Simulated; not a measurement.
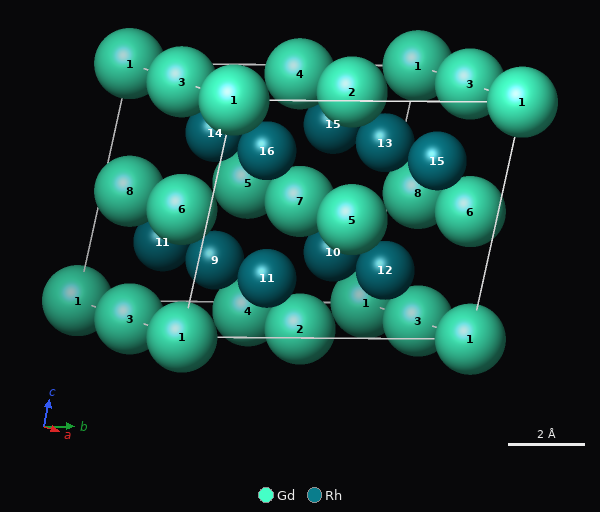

**Figure 1.** The input geometry (spheres-only view of the cell of the calculation, seen slightly off an axis; atoms are numbered from 1 in the order of the input). An atom can appear more than once, as a periodic image.

Run report: GdRh, single-point calculation (part 1 of 2)

System: GdRh (Pm-3m, 16 atoms in the cell).
Method: DFT PBEsol, scalar-relativistic, plane waves, PAW, spin-polarised.

The structure was built on a prototype by a generator; it need not be a known phase. It belongs to a series of runs on one base structure; here: the perfect crystal in a cell of 16 atoms. Figures and captions count atoms from 1; the log counts them from 0 in places.

What the program printed:
```
Gd: projections on atomic orbitals take those of the free atom [Kr 4d10] 4f7 5s2 5p6 5d1 6s2, of charge +0.00 (hamiltonian.pseudopotentials.projection_atoms); the dataset's partial waves leave at most 2.5e-4 of an orbital's norm unspanned inside its sphere
Engine: dft, x86_64-unknown-linux-gnu
Pseudopotentials: kind: paw
Pseudopotential: Gd, paw, valence charge 18, recommended cutoff 420 eV (normal), Gd.paw
Pseudopotential: Rh, paw, valence charge 17, recommended cutoff 420 eV (normal), Rh.paw
Functional definition: PBEsol
  exchange = pbesol_x
  correlation = pbesol_c
Crystal: 16 atoms, lattice volume = 315.764 Å³
Basis set: ecut = 420 eV, 6183 PW (Γ), exchange–correlation on 96×108×108 points (8 copies of the dense FFT grid, shifted against one another)
Bands: 206, of which v1, the nominal top of the filled ones, is band 140 counted from 1 (139 counted from 0)
Symmetry: 128 space group operations
Space group: Pm-3m (ITA 221), of the structure as read, at distance tolerance 6.8e-5 Å
Magnetic group: BNS 221.92 (UNI 1594), of the structure as read, at distance tolerance 6.8e-5 Å
k-points: 13 of 64
Non-local potential: Gd, projectors of the file, l = 0: 3, l = 1: 2, l = 2: 2, l = 3: 3
Non-local potential: Rh, projectors of the file, l = 0: 3, l = 1: 2, l = 2: 2, l = 3: 1
PAW form: soft (Blöchl's): semilocal exchange-correlation on the pseudo side does not see the compensation charge
PAW frozen core: Gd, regenerated for the run's functional, and the local potential with it (the file was generated under x = pbe(κ = 0.804, μ = 0.2195149727645171), c = pbe(β = 0.06672455060314922))
PAW frozen core: Rh, regenerated for the run's functional, and the local potential with it (the file was generated under x = pbe(κ = 0.804, μ = 0.2195149727645171), c = pbe(β = 0.06672455060314922))
PAW one-centre angular grid: Gd, 590 points (default); XC on 64 Gauss nodes
PAW one-centre angular grid: Rh, 590 points (default); XC on 64 Gauss nodes
Initial density: superposition of atomic densities (chi_scale 0.1, normalization cell, long waves kept (reshape's long-wave potential 0.00 eV rms))
Starting moments: Σ|m| = 62.32 μB on 16 of 16 sites
Initial wavefunctions: pseudopotential atomic-orbital guess
Functional: x = pbesol(κ = 0.804, μ = 0.12345679012345678), c = pbesol(β = 0.046)
SCF iter   1: F=—  HF=-124641.909937 eV  |F-HF|=—  |Δ(HF+E_count)|=         —  Δρ=7.09e-1 (↑3.18e-1 ↓7.09e-1)  dr2=4.23e3  dr2_m=1.77e2  M=14.873 μB ∫|m|=14.915 μB  β_m=0.03  ethr=3.10e-3  ⟨swp⟩=5.9  Hψ=16748  notcnv=0  defer=52
Mixer restart at iter 1: flushing history
preconditioner: auto → Kerker (q_TF=auto, 2.674 Å⁻¹)  [metal: Δε(μ)=0.011 eV  Ē_g=9.740 eV  σ=0.050 eV  W_gap=0.13  n_scr=98 (ndim 8)  ℏωp=29.6 eV  f_vac=0.000  D(μ)=41.51/eV (n_scr^D=620)]
spin=Collinear: Kerker preconditioning applied to the charge; magnetization (m = ρ↑ − ρ↓) channel mixes plain (no charge-response kernel on spin).
SCF iter   2: F=—  HF=-124569.501227 eV  |F-HF|=—  |Δ(HF+E_count)|=    7.24e1  Δρ=2.49e-1 (↑2.49e-1 ↓1.87e-1)  dr2=7.17e2  dr2_m=4.74e1  M=48.936 μB ∫|m|=51.335 μB  β_m=0.14  ethr=3.10e-3  ⟨swp⟩=3.4  Hψ=10487  notcnv=0  defer=852
Mixer restart at iter 2: flushing history
SCF iter   3: F=—  HF=-124541.996384 eV  |F-HF|=—  |Δ(HF+E_count)|=    2.75e1  Δρ=2.47e-1 (↑1.68e-1 ↓2.47e-1)  dr2=6.65e1  dr2_m=1.15e2  M=57.388 μB ∫|m|=62.313 μB  β_m=0.09  ethr=3.10e-3  ⟨swp⟩=3.7  Hψ=11520  notcnv=0  defer=822
Mixer restart at iter 3: flushing history
SCF iter   4: F=—  HF=-124537.377419 eV  |F-HF|=—  |Δ(HF+E_count)|=    4.62e0  Δρ=2.23e-1 (↑1.60e-1 ↓2.23e-1)  dr2=4.03e1  dr2_m=9.99e1  M=57.445 μB ∫|m|=61.724 μB  β_m=0.16  ethr=3.10e-3  ⟨swp⟩=3.1  Hψ=8854  notcnv=0  defer=762
Mixer restart at iter 4: flushing history
SCF iter   5: F=—  HF=-124534.904490 eV  |F-HF|=—  |Δ(HF+E_count)|=    2.47e0  Δρ=1.84e-1 (↑1.42e-1 ↓1.84e-1)  dr2=1.42e1  dr2_m=7.49e1  M=57.366 μB ∫|m|=60.691 μB  β_m=0.30  ethr=3.10e-3  ⟨swp⟩=3.0  Hψ=8740  notcnv=0  defer=756
SCF iter   6: F=—  HF=-124538.279270 eV  |F-HF|=—  |Δ(HF+E_count)|=    3.37e0  Δρ=1.25e-1 (↑1.12e-1 ↓1.25e-1)  dr2=5.36e-1  dr2_m=4.06e1  M=56.976 μB ∫|m|=59.486 μB  β_m=1.00  ethr=3.10e-3  ⟨swp⟩=2.9  Hψ=9759  notcnv=0  defer=785
SCF iter   7: F=—  HF=-124534.524648 eV  |F-HF|=—  |Δ(HF+E_count)|=    3.75e0  Δρ=1.49e-2 (↑8.46e-3 ↓1.49e-2)  dr2=4.80e-1  dr2_m=2.05e-1  M=56.227 μB ∫|m|=58.437 μB  β_m=0.30  ethr=1.91e-4  ⟨swp⟩=2.8  Hψ=10661  notcnv=0  defer=799
SCF iter   8: F=—  HF=-124540.714946 eV  |F-HF|=—  |Δ(HF+E_count)|=    6.19e0  Δρ=1.54e-2 (↑4.79e-3 ↓1.54e-2)  dr2=3.81e-1  dr2_m=2.71e-1  M=56.550 μB ∫|m|=58.784 μB  β_m=0.30  ethr=1.71e-4  ⟨swp⟩=3.0  Hψ=10382  notcnv=0  defer=792
Mixer restart at iter 8: flushing history
spin-set hold released at iteration 8 (site moments contracting): the magnetisation degrees of freedom join the quasi-Newton model from the next iteration; the mixer history was flushed
SCF iter   9: F=—  HF=-124543.026376 eV  |F-HF|=—  |Δ(HF+E_count)|=    2.31e0  Δρ=8.35e-3 (↑5.58e-3 ↓8.35e-3)  dr2=6.25e-2  dr2_m=1.32e-1  M=56.365 μB ∫|m|=58.508 μB  β_m=0.65  ethr=1.36e-4  ⟨swp⟩=2.5  Hψ=9398  notcnv=0  defer=794
SCF iter  10: F=—  HF=-124545.931019 eV  |F-HF|=—  |Δ(HF+E_count)|=    2.90e0  Δρ=9.43e-3 (↑9.43e-3 ↓8.97e-3)  dr2=1.31e0  dr2_m=4.83e-3  M=56.432 μB ∫|m|=58.247 μB  β_m=0.50  ethr=2.23e-5  ⟨swp⟩=3.7  Hψ=13411  notcnv=0  defer=791
SCF iter  11: F=—  HF=-124545.475374 eV  |F-HF|=—  |Δ(HF+E_count)|=   4.56e-1  Δρ=1.63e-3 (↑7.05e-4 ↓1.63e-3)  dr2=1.55e-2  dr2_m=1.14e-3  M=56.169 μB ∫|m|=58.045 μB  β_m=0.46  ethr=2.23e-5  ⟨swp⟩=3.5  Hψ=12499  notcnv=0  defer=793
SCF iter  12: F=—  HF=-124545.473551 eV  |F-HF|=—  |Δ(HF+E_count)|=   1.82e-3  Δρ=6.89e-4 (↑5.87e-4 ↓6.89e-4)  dr2=3.10e-3  dr2_m=7.80e-4  M=56.146 μB ∫|m|=57.982 μB  β_m=0.73  ethr=5.54e-6  ⟨swp⟩=2.0  Hψ=7085  notcnv=0  defer=793
SCF iter  13: F=—  HF=-124545.473857 eV  |F-HF|=—  |Δ(HF+E_count)|=   3.07e-4  Δρ=5.00e-4 (↑1.98e-4 ↓5.00e-4)  dr2=5.41e-4  dr2_m=2.90e-4  M=56.093 μB ∫|m|=57.864 μB  β_m=0.87  ethr=1.11e-6  ⟨swp⟩=2.0  Hψ=7446  notcnv=0  defer=793
SCF iter  14: F=—  HF=-124545.474233 eV  |F-HF|=—  |Δ(HF+E_count)|=   3.76e-4  Δρ=1.76e-4 (↑1.50e-4 ↓1.76e-4)  dr2=3.56e-5  dr2_m=6.21e-5  M=56.071 μB ∫|m|=57.787 μB  β_m=0.93  ethr=1.93e-7  ⟨swp⟩=2.0  Hψ=7748  notcnv=0  defer=793
SCF iter  15: F=—  HF=-124545.474680 eV  |F-HF|=—  |Δ(HF+E_count)|=   4.46e-4  Δρ=4.70e-5 (↑3.48e-5 ↓4.70e-5)  dr2=1.94e-6  dr2_m=4.57e-6  M=56.065 μB ∫|m|=57.739 μB  β_m=0.97  ethr=1.27e-8  ⟨swp⟩=2.2  Hψ=7962  notcnv=0  defer=793
SCF iter  16: F=—  HF=-124545.474687 eV  |F-HF|=—  |Δ(HF+E_count)|=   7.13e-6  Δρ=2.47e-5 (↑2.45e-5 ↓2.47e-5)  dr2=2.69e-6  dr2_m=1.12e-6  M=56.069 μB ∫|m|=57.732 μB  β_m=0.98  ethr=6.93e-10  ⟨swp⟩=2.5  Hψ=8345  notcnv=0  defer=793
SCF iter  17: F=—  HF=-124545.474687 eV  |F-HF|=—  |Δ(HF+E_count)|=   2.78e-7  Δρ=5.61e-6 (↑3.89e-6 ↓5.61e-6)  dr2=4.18e-8  dr2_m=5.40e-8  M=56.071 μB ∫|m|=57.729 μB  β_m=0.99  ethr=3.57e-11  ⟨swp⟩=10.8  Hψ=27708  notcnv=0
SCF iter  18: F=-124545.474687 eV  HF=-124545.474687 eV  |F-HF|=2.48e-8  |Δ(HF+E_count)|=   8.48e-8  Δρ=2.28e-6 (↑1.08e-6 ↓2.28e-6)  dr2=3.23e-8  dr2_m=4.05e-9  M=56.072 μB ∫|m|=57.728 μB  ethr=1.49e-11  ⟨swp⟩=3.2  Hψ=13011  notcnv=0
SCF 1 converged in 18 iterations: F = -124545.474687 eV  dr2 = 3.23e-8
  greatest PAW one-centre occupation: 1.000 electrons in one spin orbital (limit 2), on the Rh atom at site 15 (counted from 0), in its partial waves of l = 0
```

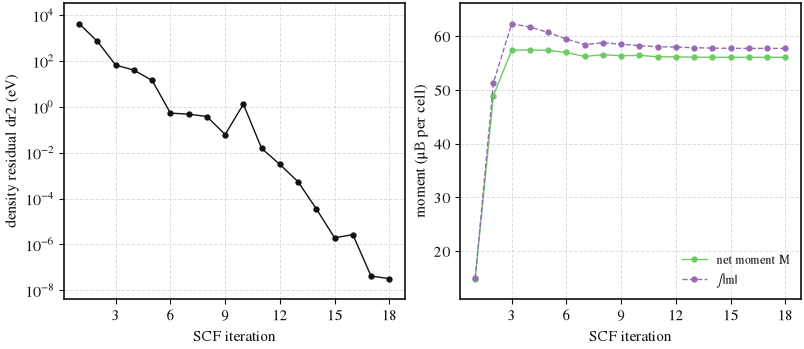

**Figure 2.** Convergence of the self-consistent field: density residual dr2 and magnetic moment against the SCF iteration. The residual comes down, with one marked jump up, by a factor of about 20, at step 10. The net moment goes from 14.9 to 56.1 μB per cell.

```
SCF converged after 18 iterations
Magnetization: 56.0719 μB (168.0360 up, 111.9640 down)
Absolute magnetization: 57.7286 μB (∫|ρ↑−ρ↓|, with the PAW one-centre terms)
Spin contamination: 0.6707 ħ² per cell (⟨S²⟩ above its minimum at these occupations)
Per-site moments (μB) at R_I (Å): [(6.955490184484523, 1.2163127655418668), (6.955490184484523, 1.2163127655418668), (6.955490184484522, 1.2163127655418666), (6.955490184484521, 1.2163127655418666), (6.955490184484519, 1.2163127655418666), (6.95549018448452, 1.2163127655418666), (6.955490184484522, 1.2163127655418668), (6.95549018448452, 1.2163127655418666), (-0.09822856855536138, 1.2163127655418668), (-0.0982285685553623, 1.2163127655418668), (-0.09822856855536138, 1.2163127655418668), (-0.09822856855536312, 1.2163127655418666), (-0.09822856855536333, 1.2163127655418666), (-0.09822856855536173, 1.2163127655418668), (-0.09822856855536241, 1.2163127655418668), (-0.09822856855536274, 1.2163127655418666)]
Free energy (F): -124545.474687 eV
Harris-Foulkes:  -124545.474687 eV  (|F-HF|=2.48e-8)
Internal energy: -124545.449166 eV  (E = F + TS)
E sigma→0 (E₀):  -124545.461927 eV
Entropy (-TS):   -0.025521 eV (-1.595 meV/atom)
Fermi energy:    17.955426 eV
--- Per-component energies (eV) ---
  E_band       = -560.790404
  E_kinetic    = 7851.422073
  E_local      = -28247.883903  (includes V_loc(G=0)·N_el)
  E_nonlocal   = 5219.041253
  E_hartree    = 10960.977044
  E_xc         = -3627.393044
  E_vxc        = -4255.398128  (∫ρ·V_xc dr)
  E_paw        = -78983.587960  (= ΣΔE_a)
  E_vpaw       = -3049.929847  (= ΣTr[D̂ρ^β])
  E_aug_tail   = 0.006835  (compensation charges beyond the density's cutoff)
  E_ewald      = -37725.530428
  E_core_change = 7.498964  (= ΣΔE_core)
  E_smearing   = -0.025521  (= −TS)
  E_closure    = 0.000000  (closes the sum)
  Σ components = -124545.474687   (vs F -124545.474687, Δ=0.00e0)
--- Forces (eV/Å), atoms counted from 1 ---
  atom   1  Gd    -0.00000000    -0.00000000     0.00000000
  atom   2  Gd    -0.00000000     0.00000000    -0.00000000
  atom   3  Gd    -0.00000000     0.00000000     0.00000000
  atom   4  Gd    -0.00000000    -0.00000000    -0.00000000
  atom   5  Gd    -0.00000000    -0.00000000     0.00000000
  atom   6  Gd     0.00000000     0.00000000    -0.00000000
  atom   7  Gd    -0.00000000     0.00000000     0.00000000
  atom   8  Gd     0.00000000    -0.00000000     0.00000000
  atom   9  Rh     0.00000000     0.00000000    -0.00000000
  atom  10  Rh    -0.00000000    -0.00000000     0.00000000
  atom  11  Rh     0.00000000     0.00000000    -0.00000000
  atom  12  Rh     0.00000000     0.00000000     0.00000000
  atom  13  Rh    -0.00000000    -0.00000000     0.00000000
  atom  14  Rh     0.00000000     0.00000000    -0.00000000
  atom  15  Rh     0.00000000    -0.00000000     0.00000000
  atom  16  Rh    -0.00000000     0.00000000     0.00000000
  max |Σ_I F_I| component: 2.13e-26 eV/Å
--- Stress (GPa, compression-positive) ---
        0.120694       0.000000      -0.000000
        0.000000       0.006909      -0.000000
       -0.000000       0.000000       0.120694
  P = ⅓ Tr σ = 0.0828 GPa (0.828 kbar)
--- Band table (eV; the first three rows and the last of 26) ---
  k-point 0 ↑: bands = ["-59.9252", "-59.9238", "-59.9238", "-59.9224", "-59.9224", "-59.9224", "-59.9224", "-59.9224", "-27.9194", "-27.9194", "-27.8977", "-27.8977", "-27.8977", "-27.8977", "-27.8893", "-27.8893", "-27.8721", "-27.8721", "-27.8721", "-27.8721", "-27.8714", "-27.8714", "-27.8714", "-27.8714", "-27.8624", "-27.8605", "-27.8605", "-27.8594", "-27.8594", "-27.8575", "-27.8575", "-27.8567", "-26.5627", "-26.4842", "-26.4842", "-26.4736", "-26.4653", "-26.4653", "-26.4653", "-26.4653",
      "-4.4706", "-4.4706", "-4.3543", "-4.3543", "-4.3543", "-4.3543", "-4.3284", "-4.3284", "-4.0077", "-4.0077", "-4.0077", "-4.0077", "-3.9923", "-3.9923", "-3.9923", "-3.9923", "-3.7494", "-3.7494", "-3.7487", "-3.7098", "-3.7098", "-3.7092", "-3.7092", "-3.6306", "11.9319", "13.6109", "13.6109", "13.6253", "13.8553", "13.8562", "13.8604", "13.8604", "13.8604", "13.8604", "13.8632", "13.8632", "13.8802", "13.8802", "13.8802", "13.8802",
      "13.8889", "13.8889", "13.8893", "13.8893", "13.8988", "13.8988", "13.9026", "13.9026", "13.9051", "13.9051", "13.9051", "13.9051", "13.9471", "13.9471", "13.9471", "13.9471", "13.9603", "13.9603", "13.9603", "13.9603", "13.9605", "13.9605", "13.9609", "13.9967", "13.9976", "13.9976", "13.9995", "13.9995", "14.0004", "14.0206", "14.0206", "14.0206", "14.0206", "14.0408", "14.0408", "14.0408", "14.0408", "14.0460", "14.0495", "14.0651",
      "14.0651", "14.0659", "14.0659", "14.0673", "14.0792", "14.8598", "14.8598", "14.8598", "14.8598", "14.9628", "14.9628", "14.9628", "14.9628", "15.1476", "15.1476", "15.1994", "15.1994", "15.2715", "15.2715", "15.4535", "15.4535", "15.5180", "15.5180", "15.5180", "15.5180", "15.7200", "15.7200", "15.7200", "15.7200", "16.1706", "16.1706", "16.1706", "16.1706", "16.2386", "16.2386", "16.2412", "16.3623", "16.3623", "16.3649", "16.3649",
      "16.8147", "16.8147", "17.3176", "17.6282", "17.6282", "17.6282", "17.6282", "17.8993", "17.8993", "18.0212", "18.0212", "18.0212", "18.0212", "18.1130", "18.6040", "18.6040", "19.3404", "19.3404", "19.3404", "19.3404", "19.9976", "19.9980", "20.0865", "20.0865", "20.0867", "20.0867", "20.2682", "20.2682", "20.7253", "20.9044", "20.9044", "20.9044", "20.9044", "23.1467", "23.1467", "23.1467", "23.1467", "23.1998", "23.1998", "23.5210",
      "23.5210", "24.1958", "24.1958", "24.1963", "24.3186", "24.3186"]
```

The PBEsol single point behind this (16 atoms in its input) took 17 s of wall time on 8 threads of Intel Xeon 6975P-C (Granite Rapids), with a peak memory of 3.1 GiB. The command was `dft run input.yaml --threads 8 --pin off --max-ram 14336MiB --backend cpu --events-out ev --progress --plain --runs-dir out`. The host was shared with other jobs. The program was a development build.
